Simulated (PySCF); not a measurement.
**SiH4: single-point calculation**

SiH4, multiplicity 3, SMILES [SiH4], computed with M06-2X/cc-pVTZ, UKS (PySCF 2.14.0).

The run did not end well. The geometry is that of the parent species in another charge or spin state. The geometry comes from this level: PBE0-D4/def2-TZVP.

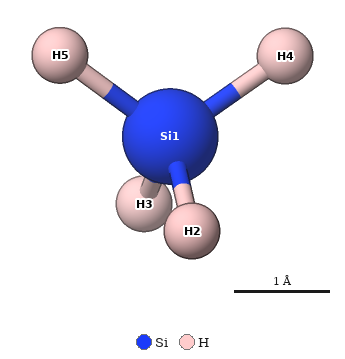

Fig. 1: The structure (ball-and-stick view, seen at a tilt; atoms are numbered from 1 in the order of the input).

**Input file (calc.py)**
```python
from pyscf import gto, dft

molecule = gto.M(
    atom='''
Si     0.000000     0.000000    -0.000100
H      0.967600    -0.688400     0.890900
H     -1.331000     0.044900     0.656000
H     -0.105100    -0.740300    -1.282600
H      0.468500     1.383800    -0.264200
''',
    max_memory=1860,
    verbose=3,
    basis='cc-pvtz',
    spin=2,
)

myscf = dft.UKS(molecule, xc='m06-2x')
myscf.grids.level = 5
myscf.conv_tol = 1e-10
myscf.kernel()
if not myscf.converged:
    myscf = myscf.newton().run(myscf.mo_coeff, myscf.mo_occ)

e_tot = myscf.e_tot
print('E(%s) = %.9f' % ('M06-2X', e_tot))
```

Launch command:
```bash
OMP_NUM_THREADS=1 python calc.py
```

**The program's output**
```
WARN: HOMO 0.0369099627734469 >= LUMO -0.385727186116265

WARN: HOMO -0.0893637246199956 >= LUMO -0.318060462382503

WARN: HOMO -0.0816564380565445 >= LUMO -0.271504943449982

WARN: HOMO -0.0824822690533207 >= LUMO -0.266684806077101

WARN: HOMO -0.0823790728551606 >= LUMO -0.265661456620833

WARN: HOMO -0.0824916864401635 >= LUMO -0.26532138065543

WARN: HOMO -0.0825351110284274 >= LUMO -0.265278368751837

WARN: HOMO -0.083201128867544 >= LUMO -0.265504835266424

WARN: HOMO -0.0827949913574217 >= LUMO -0.265600176777942

WARN: HOMO -0.0813715766714269 >= LUMO -0.266309104232948

WARN: HOMO -0.0817817232366655 >= LUMO -0.266001425657103

WARN: HOMO -0.0817399325698807 >= LUMO -0.265944478803549

WARN: HOMO -0.0817602978092706 >= LUMO -0.265899007132838

WARN: HOMO -0.0817511670172291 >= LUMO -0.265885884591496

WARN: HOMO -0.0816576395732467 >= LUMO -0.265852066894258

WARN: HOMO -0.0815833249786602 >= LUMO -0.265612432960158

WARN: HOMO -0.0814780201774017 >= LUMO -0.265709432189831

WARN: HOMO -0.0814735972722396 >= LUMO -0.264747215012916

WARN: HOMO -0.0812333306684208 >= LUMO -0.265336309471772

WARN: HOMO -0.0810347367521995 >= LUMO -0.265616153825563

WARN: HOMO -0.0810101962438594 >= LUMO -0.265506855109975

WARN: HOMO -0.0810130201207313 >= LUMO -0.265484221910964

WARN: HOMO -0.081000602314945 >= LUMO -0.265490452993834

WARN: HOMO -0.0809384443743175 >= LUMO -0.265623547438666

WARN: HOMO -0.0809958951531788 >= LUMO -0.265356506538982

WARN: HOMO -0.0809365710234342 >= LUMO -0.265512474524142

WARN: HOMO -0.0809385764549591 >= LUMO -0.265451591044791

WARN: HOMO -0.0809230060135642 >= LUMO -0.265463180400434

WARN: HOMO -0.0809201060290734 >= LUMO -0.265466354113927

WARN: HOMO -0.0809205401343966 >= LUMO -0.265465870484354

WARN: HOMO -0.0809221198973429 >= LUMO -0.265465814077172

WARN: HOMO -0.080928866894566 >= LUMO -0.265468901786456

WARN: HOMO -0.0809278600009513 >= LUMO -0.265469827693

WARN: HOMO -0.081241405936785 >= LUMO -0.265483225432189

WARN: HOMO -0.0811998475528419 >= LUMO -0.265481145033548

WARN: HOMO -0.0811985674137254 >= LUMO -0.265481294941423

WARN: HOMO -0.0812069517465686 >= LUMO -0.265481920028051

WARN: HOMO -0.0811871725817657 >= LUMO -0.265480855540353

WARN: HOMO -0.0813293313351933 >= LUMO -0.265483895456276

WARN: HOMO -0.0813286994154891 >= LUMO -0.265484136989459

WARN: HOMO -0.0809556946781402 >= LUMO -0.265475141238658

WARN: HOMO -0.0809550966343044 >= LUMO -0.265475177122657

WARN: HOMO -0.0809323180919366 >= LUMO -0.265474805412858

WARN: HOMO -0.0809323892539613 >= LUMO -0.265474749095654

WARN: HOMO -0.0809287786221153 >= LUMO -0.265474918553342

WARN: HOMO -0.0809327482817181 >= LUMO -0.265475294075503

WARN: HOMO -0.0809148904613011 >= LUMO -0.265478618013461

WARN: HOMO -0.0809515228780713 >= LUMO -0.265485670569345

WARN: HOMO -0.0810067246430854 >= LUMO -0.265494428529892

WARN: HOMO -0.0809711130041189 >= LUMO -0.265491941094663

SCF not converged.
SCF energy = -291.524542199209 after 50 cycles  <S^2> = 2.0150139  2S+1 = 3.0099926

WARN: HOMO -0.0809521752399052 >= LUMO -0.265490935604281
```

**What the run reported**

```tsv
quantity	value
outcome	stopped at the time limit
basis functions	90
hardware	1 thread of Arm Neoverse V1, 24 GiB of memory available, shared host
wall time	4.8 min
peak memory	0.72 GiB
```

**Diagnosis**

The run was cut off by its time limit, so the output is incomplete.
